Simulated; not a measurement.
# Amorphous Al₂O₃ at 2.75 g/cm³: density of states by PBEsol, PBE, r²SCAN and HSE06

Amorphous Al₂O₃ at 2.75 g/cm³. The cell has 90 atoms. It was melted and quenched with a classical force field, then relaxed with PBE. The same atoms were then run with PBEsol, PBE, r²SCAN and HSE06, each at the Γ point alone. Each curve has its zero at its own highest filled level.

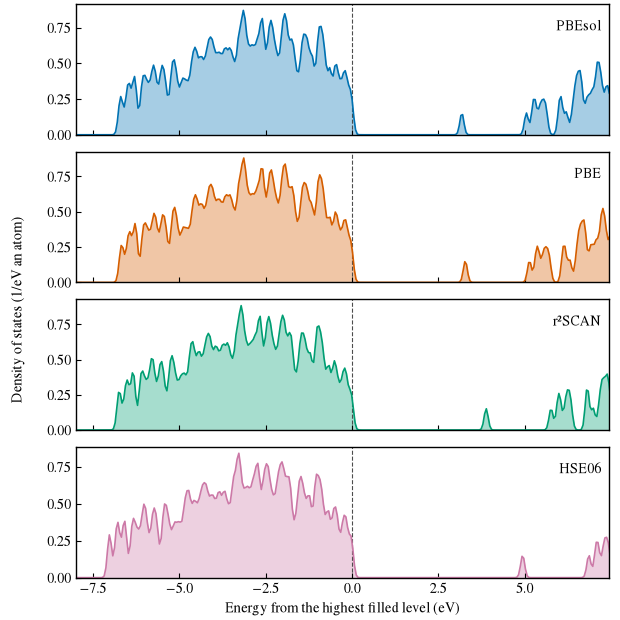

| functional | gap (eV) |
| --- | --- |
| PBEsol | 3.18 |
| PBE | 3.28 |
| r²SCAN | 3.88 |
| HSE06 | 4.94 |

The lone PBEsol peak at 3.2 eV is a single level: the Γ point catches only the bottom of that band here and with the other functionals, and more k-points would fill the empty stretch above it. From PBEsol to HSE06 the gap grows by 1.76 eV, from 3.18 to 4.94 eV.

Unless a measurement is named, the values are calculated.

Measured cost of the runs behind these results (SCF and DOS, Al2O3, 90 atoms, k-mesh 1×1×1), all on 4 threads of AMD EPYC 7B13 (Zen 3), shared host:

| level | cutoff | wall time |
| --- | --- | --- |
| PBE | 420 eV | 12 s |
| HSE06 | 420 eV | 2.4 min |
| r2SCAN | 500 eV | 27 s |
| PBEsol | 420 eV | 13 s |
